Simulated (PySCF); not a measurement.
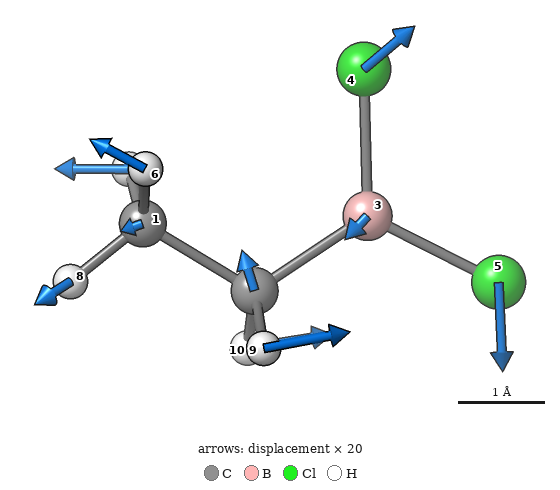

This is a relaxation of C2H5BCl2. The starting structure is drawn; blue arrows show the displacements, 20 times their true length. The two geometries are superimposed by the best rigid fit.

A ball-and-stick model, seen face on.

The start comes from GFN2-xTB.

Method: PySCF 2.14.0, density-fitted response routines, PBE0-D3(BJ)/def2-SVP geometry optimisation, gas phase. 

What did the optimiser do to the structure, and how much energy did it gain?

The largest move after the best rigid fit is that of a Cl atom, 0.053 Å. By element the largest moves are Cl 0.053 Å, H 0.052 Å, C 0.026 Å, B 0.020 Å. Among the contacts that change: B–Cl 1.714 → 1.753 Å, B–C 1.588 → 1.562 Å, C–H 1.087 → 1.100 Å, C–C 1.531 → 1.521 Å. Bond angles that change, for instance: B–C–H 109.2° → 106.0°, C–C–H 108.8° → 111.2°, C–C–B 115.6° → 117.7°. Over 4 geometry steps the energy falls by 0.075 eV.

The PBE0-D3(BJ)/def2-SVP geometry optimisation behind this (10 atoms in its input) took 60 s on one thread (processor not recorded).
